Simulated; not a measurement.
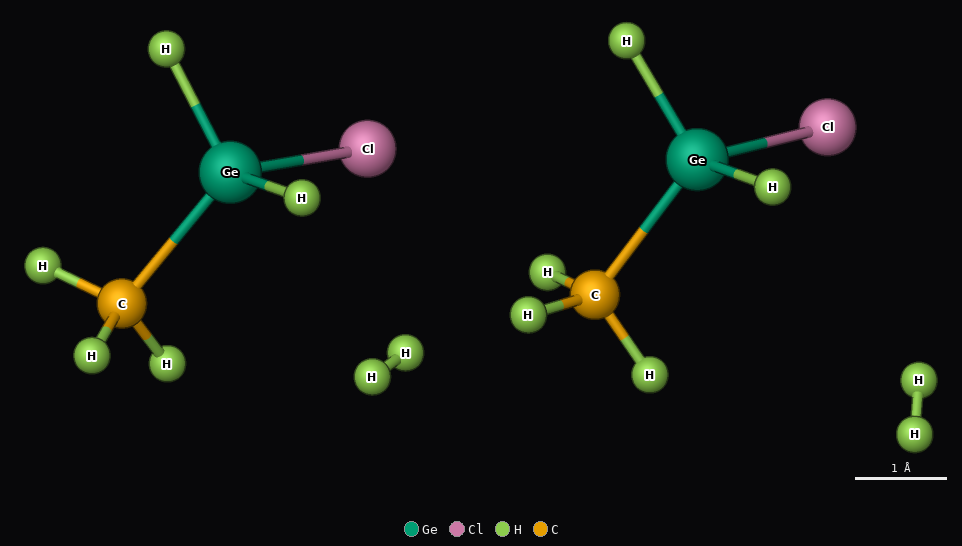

Two geometries of CH$_{7}$ClGe, drawn at one scale. One is the start of a relaxation, the other its converged end. Style: ball-and-stick. Shown face on.

Method: RKS B3LYP-D4/def2-mTZVP. Set-up: no spin polarisation; force threshold 0.03 eV/Å; at most 50 steps.

Which one is relaxed?

The right one is the relaxed one. The run was meant to prepare an end point of a later path (reaction) calculation, from a guessed geometry; whether the relaxed structure still is that end point isn't judged here. The energy falls by 4.65 kcal/mol in 11 accepted moves (12 points after the start). Largest force component: 1.2 eV/Å at the start, 0.0013 eV/Å at the end. The line search rejected the trial step at point 8 of the run, counted from 0. The forces were under the threshold at step 7 (counted from 0), but the run went on from there. The atom that moves furthest after the best rigid fit is an H atom (0.96 Å). By element the largest moves are H 0.96 Å, Cl 0.33 Å, Ge 0.21 Å, C 0.14 Å. Among the contacts that change: H–H 0.707 → 0.742 Å, Cl–Ge 2.214 → 2.197 Å, C–Ge 1.963 → 1.955 Å. Among other motions, groups turn about C–Ge by about 35°.

Limits of the set-up: the start holds two separate molecules, 2.4 Å apart at their closest, whose relative position is a soft coordinate.

Time and hardware: the B3LYP-D4/def2-mTZVP relaxation behind this (10 atoms in its input) needed 36 s of wall time on 2 threads of Arm Neoverse V1, with a peak memory of 0.21 GiB. Launch command: `dft run input.yaml --threads 2 --pin off --max-ram 3072MiB --backend cpu --events-out ev --progress --plain --runs-dir out`. The host was shared, and the program was a development build.
